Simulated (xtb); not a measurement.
Frequency calculation of C$_{4}$H$_{6}$GeN$_{2}$ (part 1 of 2)

C$_{4}$H$_{6}$GeN$_{2}$ (Ge(CN)2Me2), SMILES [CH3][Ge]([CH3])([C]#N)[C]#N, computed with GFN2-xTB (xtb 6.7.1).

The geometry was optimised with GFN2-xTB.

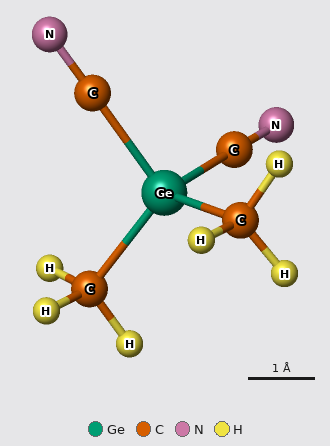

The structure (ball-and-stick view, seen at a tilt). Sticks mark near contacts. Bond lengths as drawn: C–Ge 1.93 to 1.97 Å, C–H 1.09 Å and C–N 1.14 Å.

### Input (input.xyz)
```
13
Ge(CN)2Me2
Ge     0.21222    -0.00001     0.14822
C      0.34367    -0.00090     2.07487
N      0.40616    -0.00172     3.21733
C      2.06613     0.00215    -0.39246
N      3.15994     0.00370    -0.72816
C     -0.64835     1.67314    -0.45134
H     -0.66046     1.71941    -1.53801
H     -0.11541     2.54362    -0.07539
H     -1.67443     1.71605    -0.09293
C     -0.64627    -1.67386    -0.45238
H     -1.67095    -1.71992    -0.09037
H     -0.11003    -2.54398    -0.08030
H     -0.66222    -1.71769    -1.53909
```

### File input.inp
```
$hess
   step=0.002
$end
```

Run as:
```bash
xtb input.xyz --input input.inp --hess --parallel 1 > run.log 2> xtb.err
```

### Log
```
* xtb version 6.7.1
   ID    Z sym.   atoms
    1   32 Ge     1
    2    6 C      2, 4, 6, 10
    3    7 N      3, 5
    4    1 H      7-9, 11-13

           -------------------------------------------------
          |                Calculation Setup                |
           -------------------------------------------------

          program call               : xtb input.xyz --input input.inp --hess --parallel 1
          coordinate file            : input.xyz
          omp threads                :                     1

           -------------------------------------------------
          |                 G F N 2 - x T B                 |
           -------------------------------------------------

      * Hamiltonian:
        H0-scaling (s, p, d)           1.850000    2.230000    2.230000
        zeta-weighting                 0.500000
      * Dispersion:
        s8                             2.700000
        a1                             0.520000
        a2                             5.000000
        s9                             5.000000
      * Repulsion:
        kExp                           1.500000    1.000000
        rExp                           1.000000
      * Coulomb:
        alpha                          2.000000
        third order                    shell-resolved
        anisotropic                    true
        a3                             3.000000
        a5                             4.000000
        cn-shift                       1.200000
        cn-exp                         4.000000
        max-rad                        5.000000

          ...................................................
          :                      SETUP                      :
          :.................................................:
          :  # basis functions                  40          :
          :  # atomic orbitals                  39          :
          :  # shells                           21          :
          :  # electrons                        36          :
          :  max. iterations                   250          :
          :  Hamiltonian                  GFN2-xTB          :
          :  restarted?                      false          :
          :  GBSA solvation                  false          :
          :  PC potential                    false          :
          :  electronic temp.          300.0000000     K    :
          :  accuracy                    1.0000000          :
          :  -> integral cutoff          0.2500000E+02      :
          :  -> integral neglect         0.1000000E-07      :
          :  -> SCF convergence          0.1000000E-05 Eh   :
          :  -> wf. convergence          0.1000000E-03 e    :
          :  Broyden damping             0.4000000          :
          :  net charge                          0          :
          :  unpaired electrons                  0          :
          ...................................................

 iter      E             dE          RMSdq      gap      omega  full diag
   1    -19.0230010 -0.190230E+02  0.704E+00    4.56       0.0  T
   2    -18.5358092  0.487192E+00  0.986E+00    4.94       1.0  T
   3    -19.5670058 -0.103120E+01  0.387E+00    4.93       1.0  T
   4    -19.5473851  0.196207E-01  0.212E+00    4.43       1.0  T
   5    -19.6130250 -0.656400E-01  0.594E-01    4.57       1.0  T
   6    -19.6150077 -0.198261E-02  0.230E-01    4.56       1.0  T
   7    -19.6154708 -0.463147E-03  0.999E-02    4.55       1.0  T
   8    -19.6155511 -0.802548E-04  0.330E-02    4.55       1.0  T
   9    -19.6155560 -0.491288E-05  0.384E-03    4.55       7.2  T
  10    -19.6155560 -0.306915E-07  0.145E-03    4.55      19.2  T
  11    -19.6155560 -0.161858E-08  0.241E-04    4.55     115.2  T
  12    -19.6155560 -0.530598E-10  0.130E-04    4.55     213.8  T

   *** convergence criteria satisfied after 12 iterations ***

         #    Occupation            Energy/Eh            Energy/eV
      -------------------------------------------------------------
         1        2.0000           -0.6787902             -18.4708
       ...           ...                  ...                  ...
        12        2.0000           -0.4960301             -13.4977
        13        2.0000           -0.4939953             -13.4423
        14        2.0000           -0.4925501             -13.4030
        15        2.0000           -0.4907178             -13.3531
        16        2.0000           -0.4491668             -12.2224
        17        2.0000           -0.4295258             -11.6880
        18        2.0000           -0.4237296             -11.5303 (HOMO)
        19                         -0.2564070              -6.9772 (LUMO)
        20                         -0.2523117              -6.8658
        21                         -0.2322031              -6.3186
        22                         -0.2320126              -6.3134
        23                         -0.1237166              -3.3665
       ...                                ...                  ...
        39                          1.0391447              28.2766
      -------------------------------------------------------------
                  HL-Gap            0.1673226 Eh            4.5531 eV
             Fermi-level           -0.3400683 Eh           -9.2537 eV

 SCC (total)                   0 d,  0 h,  0 min,  0.041 sec
 SCC setup                      ...        0 min,  0.000 sec (  0.495%)
 Dispersion                     ...        0 min,  0.004 sec (  8.646%)
 classical contributions        ...        0 min,  0.000 sec (  0.081%)
 integral evaluation            ...        0 min,  0.003 sec (  8.248%)
 iterations                     ...        0 min,  0.022 sec ( 52.560%)
 molecular gradient             ...        0 min,  0.012 sec ( 29.228%)
 printout                       ...        0 min,  0.000 sec (  0.665%)

         :::::::::::::::::::::::::::::::::::::::::::::::::::::
         ::                     SUMMARY                     ::
         :::::::::::::::::::::::::::::::::::::::::::::::::::::
         :: total energy             -19.276542831558 Eh    ::
         :: gradient norm              0.000039036311 Eh/a0 ::
         :: HOMO-LUMO gap              4.553078422207 eV    ::
         ::.................................................::
         :: SCC energy               -19.615506854439 Eh    ::
         :: -> isotropic ES            0.010141833074 Eh    ::
         :: -> anisotropic ES          0.004536179748 Eh    ::
         :: -> anisotropic XC          0.036665408263 Eh    ::
         :: -> dispersion             -0.008637677125 Eh    ::
         :: repulsion energy           0.338964022880 Eh    ::
         :: add. restraining           0.000000000000 Eh    ::
         :: total charge               0.000000000000 e     ::
         :::::::::::::::::::::::::::::::::::::::::::::::::::::

           -------------------------------------------------
          |                Numerical Hessian                |
           -------------------------------------------------
step length          :   0.00200
SCC accuracy         :   0.30000
Hessian scale factor :   1.00000
frozen atoms in %    :   0.00000    0
RMS gradient         :   0.00004
estimated CPU  time      0.02 min

writing file <hessian>.

 projected vibrational frequencies (cm⁻¹)
eigval :       -0.00    -0.00     0.00     0.00     0.00     0.00
eigval :       78.37    98.80   101.92   113.55   116.17   133.33
eigval :      145.50   284.29   315.17   335.96   367.13   431.56
eigval :      471.54   562.86   593.35   747.08   766.24   792.41
eigval :      812.12  1318.24  1319.87  1440.34  1441.13  1444.88
eigval :     1446.82  2333.42  2339.21  3008.44  3008.97  3009.72
eigval :     3011.63  3012.52  3013.73
           -------------------------------------------------
          |                Property Printout                |
           -------------------------------------------------

    * Orbital Energies and Occupations

         #    Occupation            Energy/Eh            Energy/eV
      -------------------------------------------------------------
         1        2.0000           -0.6787901             -18.4708
       ...           ...                  ...                  ...
         6        2.0000           -0.5303930             -14.4327
         7        2.0000           -0.5131889             -13.9646
         8        2.0000           -0.5057273             -13.7615
         9        2.0000           -0.5031241             -13.6907
        10        2.0000           -0.5028889             -13.6843
        11        2.0000           -0.4998495             -13.6016
        12        2.0000           -0.4960298             -13.4977
        13        2.0000           -0.4939950             -13.4423
        14        2.0000           -0.4925498             -13.4030
        15        2.0000           -0.4907175             -13.3531
        16        2.0000           -0.4491665             -12.2224
        17        2.0000           -0.4295255             -11.6880
        18        2.0000           -0.4237293             -11.5303 (HOMO)
        19                         -0.2564066              -6.9772 (LUMO)
        20                         -0.2523113              -6.8657
        21                         -0.2322027              -6.3186
        22                         -0.2320122              -6.3134
        23                         -0.1237162              -3.3665
        24                         -0.0739262              -2.0116
        25                         -0.0379053              -1.0315
        26                          0.0135891               0.3698
        27                          0.1440290               3.9192
        28                          0.1447952               3.9401
        29                          0.1540127               4.1909
       ...                                ...                  ...
        39                          1.0391451              28.2766
      -------------------------------------------------------------
                  HL-Gap            0.1673227 Eh            4.5531 eV
             Fermi-level           -0.3400680 Eh           -9.2537 eV

     #   Z          covCN         q      C6AA      α(0)
     1  32 Ge       3.560     0.181   169.234    23.414
     2   6 C        1.803     0.056    29.758     8.815
     3   7 N        0.912    -0.190    25.115     7.248
     4   6 C        1.803     0.056    29.758     8.815
     5   7 N        0.912    -0.190    25.114     7.248
     6   6 C        3.660    -0.137    23.448     6.948
     7   1 H        0.925     0.059     2.214     2.327
     8   1 H        0.925     0.063     2.169     2.303
     9   1 H        0.925     0.059     2.214     2.327
    10   6 C        3.660    -0.137    23.448     6.948
    11   1 H        0.925     0.059     2.214     2.327
    12   1 H        0.925     0.063     2.169     2.303
    13   1 H        0.925     0.059     2.214     2.327

 Mol. C6AA /au·bohr⁶  :       2736.307157
 Mol. C8AA /au·bohr⁸  :      97420.354815
 Mol. α(0) /au        :         83.348974

Wiberg/Mayer (AO) data.
largest (>0.10) Wiberg bond orders for each atom
```

Run time: the xtb run behind this (13 atoms in its input) took 2.8 s of wall time on one thread of Intel Xeon at 2.5 GHz (Skylake/Cascade Lake). The host was shared, so the time is rough.
